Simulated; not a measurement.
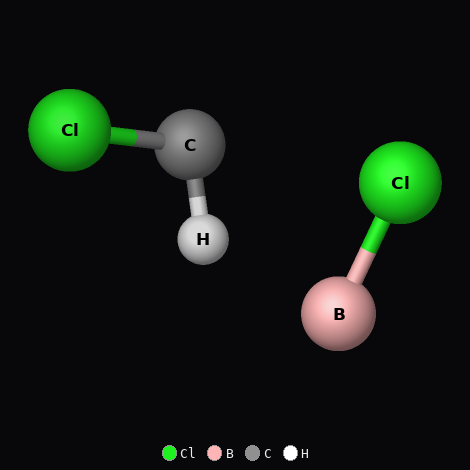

The geometry was computed by an optimisation with PBE0-D4/def2-TZVP. No frequency run is at hand to confirm it as a minimum. Properties computed with RKS PBE0-D4/def2-TZVPP.

> Give the HOMO energy (Kohn–Sham orbital) at this level.

−7.02 eV.

> What is the LUMO energy (Kohn–Sham orbital)?

−3.33 eV.

The PBE0-D4/def2-TZVPP run behind this (5 atoms in its input) took 1.2 s on 2 threads of Intel Xeon Platinum 8581C. The host was shared, and the program was a development build.
